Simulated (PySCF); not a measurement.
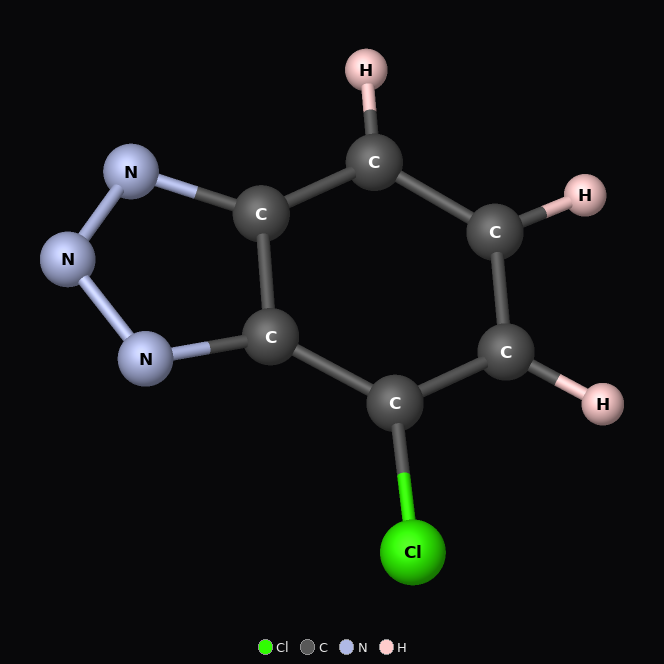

State: charge −1, singlet. The computed structure is the end point of a GFN2-xTB optimisation. No frequency run is at hand to confirm it as a minimum. Properties computed with PBE0/def2-SVPD, gas phase (PySCF 2.14.0).

Question: Give the HOMO energy (Kohn–Sham orbital) at this level.

Answer: −2.21 eV.

Question: Estimate the mean static polarisability.

Answer: 110.5 bohr³.

The TDDFT PBE0/def2-SVPD run behind this (13 atoms in its input) took 31 s of wall time on one thread (processor not recorded).
